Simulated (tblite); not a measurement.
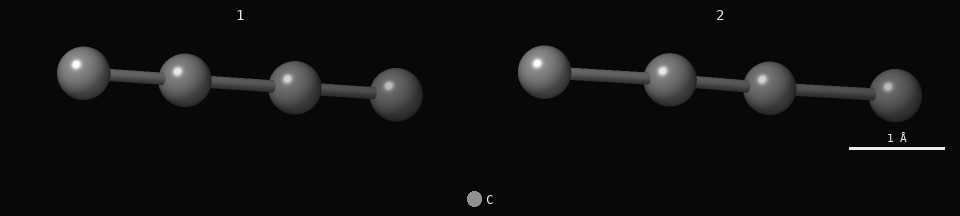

Two geometries of C4 (multiplicity 3), drawn at one scale. One is the start of a relaxation, the other its converged end. The picture is a ball-and-stick view, seen at a tilt.

Method: GFN2-xTB geometry optimisation, gas phase in tblite 0.8.0. 

Question: Which geometry has the lower energy?

Answer: Structure 1 is the relaxed one. The largest moves after the best rigid fit, 0.23 Å, are those of C atoms. Near-neighbour distances that change, for instance: C–C 1.535 → 1.237 Å, C–C 1.216 → 1.341 Å. The energy falls by 2.577 eV in 13 geometry steps. Cost: 0.02 s on 1 thread of Arm Neoverse V2 (shared host).
